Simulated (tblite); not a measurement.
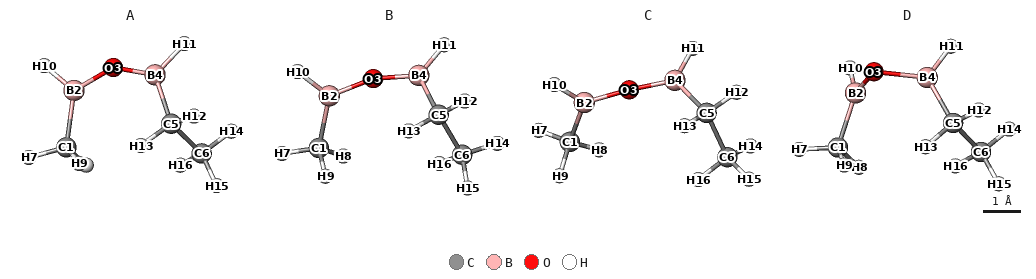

4 geometries from one relaxation of C$_{3}$H$_{10}$B$_{2}$O, in shuffled order. A ball-and-stick model, seen at a tilt.

The calculation used tblite 0.8.0, GFN2-xTB geometry optimisation, gas phase. 

Q: Put them in the order of the run, from the start to the converged end.

A: D, A, B, C. They are steps 0, 58, 81, 124, at +1.699 eV, +0.489 eV, +0.154 eV relative to the last. The energy falls by 1.699 eV in 124 geometry steps. The largest move after the best rigid fit is that of H10, 2.39 Å. Largest moves by element: H 2.39 Å, O 0.85 Å, B 0.66 Å, C 0.62 Å. Some distances before and after: O3–B4 1.480 → 1.299 Å, B2–O3 1.465 → 1.301 Å, C6–H16 1.116 → 1.088 Å, C1–H8 1.110 → 1.087 Å. Among the angles between lasting bonds that change: B2–O3–B4 104.8° → 175.9°, B2–C1–H8 109.5° → 112.7°, H7–C1–H9 109.1° → 106.5°. Groups turn about C1–B2 by about 105°, B4–C5 by about 30°. Cost: 1 s on 1 thread of Arm Neoverse N1, on a shared host.
